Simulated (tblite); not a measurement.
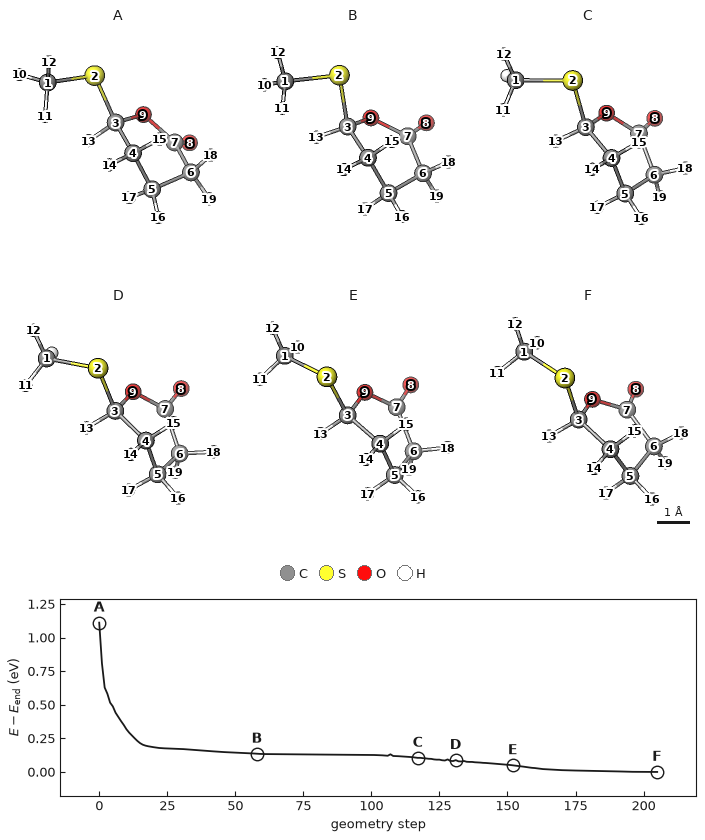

Frames of a relaxation of C$_{6}$H$_{10}$O$_{2}$S, marked on the history of the run. Style: ball-and-stick. Shown from a free direction.

These are results of GFN2-xTB geometry optimisation, gas phase in tblite 0.8.0, not measurements. 

Describe the path.

The largest move after the best rigid fit is that of H10, 1.89 Å. Largest moves by element: H 1.89 Å, S 1.42 Å, O 1.41 Å, C 0.92 Å. Among the contacts that change: S2–C3 1.768 → 1.835 Å, C7–O8 1.266 → 1.200 Å, C7–O9 1.387 → 1.343 Å, C1–H10 1.119 → 1.085 Å. Bond angles that change, for instance: C1–S2–C3 114.9° → 98.7°, C4–C3–H13 102.9° → 111.2°, C5–C6–C7 105.1° → 113.1°. Groups turn about S2–C3 by about 105°, C1–S2 by about 45°, C7–O9 by about 25°. Over 205 geometry steps the energy falls by 1.111 eV. From step 0 to 58: O8 moves most (0.71 Å), energy −0.976 eV. From step 58 to 117: H11 moves most (0.72 Å), energy −0.031 eV. From step 117 to 131: H10 moves most (0.54 Å), energy −0.017 eV. From step 131 to 152: H11 moves most (0.39 Å), energy −0.038 eV. From step 152 to 205: H atoms move most (0.65 Å), energy −0.050 eV.

```tsv
step	E − E(0), eV
0	0.0000
1	-0.3035
2	-0.4830
3	-0.5296
4	-0.5955
5	-0.6234
6	-0.6703
7	-0.7012
8	-0.7325
9	-0.7611
10	-0.7936
20	-0.9272
31	-0.9414
41	-0.9567
51	-0.9681
61	-0.9783
72	-0.9808
82	-0.9820
92	-0.9831
102	-0.9858
113	-0.9986
123	-1.0181
133	-1.0334
143	-1.0463
154	-1.0671
164	-1.0910
174	-1.1003
184	-1.1041
195	-1.1100
205	-1.1113
```

Cost: a run of the GFN2-xTB geometry optimisation behind this (19 atoms in its input) took 1.6 s (wall time) on one thread of Arm Neoverse V1, with a peak memory of 0.18 GiB. The host was shared with other jobs, which can slow a run.
